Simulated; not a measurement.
**C3H4O2: single point in a Gaussian basis, by script**

The task is a single point in a Gaussian basis, for C3H4O2. SMILES: O=CC=CO.

Program: the Python package of the program. Level of theory: r2SCAN/6-31G*. These are calculated values, not measurements.

## Step 1: The system

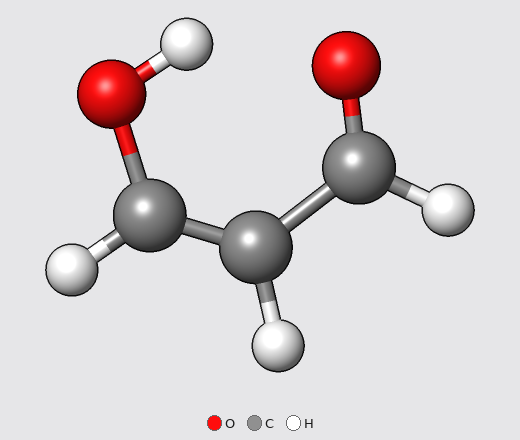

The structure that the script starts from, seen from a chosen angle (oxygen red, carbon grey, hydrogen white).

No structure file is read: the coordinates are typed or built in the script.

## Step 2: The code

Input file c3h4o2.py:

```python
"""Single point of C3H4O2."""

import warnings

import dft as az

warnings.simplefilter("ignore", az.DeckWarning)

geometry = (
    az.Crystal.molecule()
    .atom("O", [-0.6153, 1.6302, 0.1872])
    .atom("C", [0.4634, 1.1977, 0.1836])
    .atom("C", [0.6894, -0.2439, -0.0027])
    .atom("C", [-0.203, -1.1059, -0.1694])
    .atom("O", [-1.6081, -0.813, -0.2267])
    .atom("H", [1.3683, 1.8358, 0.3209])
    .atom("H", [1.7817, -0.5664, 0.0378])
    .atom("H", [-0.0884, -2.1645, -0.3024])
    .atom("H", [-1.6995, 0.1837, -0.0454])
)

model = (
    geometry.calculation()
    .basis(gaussian="6-31G*")
    .functional("r2scan")
)
out = model.run(threads=1)
summary = out.report

print(f"E = {summary['free_energy_ev']:.6f} eV = {summary['free_energy_ev'] / 27.211386246:.7f} Ha")
print("converged:", summary["converged"], " doubts:", summary["published_state_doubts"] or "none")

state = summary["mean_field"]["state"]
print(f"mean field: {state['energy']['hartree']:.7f} Ha, <S^2> = {abs(state['spin_squared']):.4f}, stability: {state.get('stability', {}).get('kind')}")
```

## Step 3: Running it

The run is started by

```console
$ python c3h4o2.py
```

What it wrote:

```text
E = -7264.585532 eV = -266.9685942 Ha
converged: True  doubts: none
mean field: -266.9685942 Ha, <S^2> = 0.0000, stability: minimum
```

Wall time 9.8 s (1 thread of AMD EPYC (Zen 3), shared host); peak memory 0.19 GiB.

Lines on the test bed's own set-up are left out of the output.

A comment line of the script is reworded here; the code is as run.

## Step 4: Size and end state of the run

From the engine's report, whether the script printed it or not:

| item | value |
| --- | --- |
| SCF cycles in all | 18 |
| orbitals | 83 |
| total energy (eV) | -7264.58553 |

## Step 5: Summary of results

| quantity | value |
| --- | --- |
| total energy | -7264.5855 eV |

What this shows: The run converged in 18 cycles with 83 orbitals. The geometry is a force-field or estimated start, not a minimum of this method, and the basis set is short of its limit.
